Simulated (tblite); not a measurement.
## C$_{4}$H$_{6}$F$_{2}$O: nudged elastic band

C$_{4}$H$_{6}$F$_{2}$O, computed with GFN2-xTB climbing-image nudged elastic band, gas phase (tblite 0.8.0).

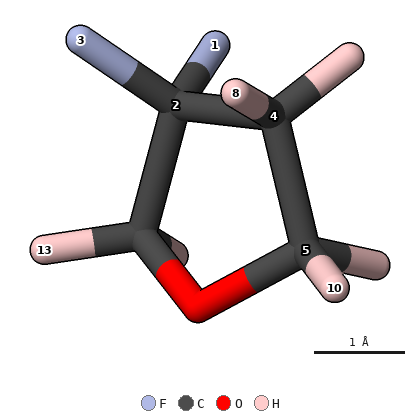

Figure 1. The structure (stick view, seen at a tilt; atoms are numbered from 1 in the order of the input).

**Input file**
```
{"job": {"xc": "GFN2-xTB", "basis": "xTB", "kind": "neb"}, "charge": 0, "multiplicity": 1}
F     -1.850103    -0.627965    -0.775274
C     -1.003594    -0.192385     0.199308
F     -1.805338     0.024366     1.274988
C     -0.241292     1.065609    -0.218978
C      1.175416     0.523902    -0.439281
O      1.310809    -0.543241     0.477434
C      0.089794    -1.237889     0.489290
H     -0.268871     1.777690     0.605059
H     -0.676411     1.515406    -1.107888
H      1.959886     1.246789    -0.220723
H      1.288795     0.157193    -1.469553
H      0.055996    -2.004068    -0.298210
H     -0.039476    -1.704921     1.466101
```

The first line tells a small driver script what to run in tblite; the rest is the geometry in Å.

Run on 1 CPU thread, shared host.

Command:
```bash
OMP_NUM_THREADS=1 python <driver script> task.json out
```

**What the program printed**
```
image   E - E0 / eV
  0       0.0000
  1       0.0388
  2       0.0917
  3       0.0696
  4       0.0307
  5       0.0143
  6       0.0000
```

**Summary**

- outcome: converged
- forward barrier: 0.092 eV
- wall time: 0.96 s
- peak memory: 0.19 GiB

Hardware used: one thread of Arm Neoverse N1. The machine was shared with other jobs.
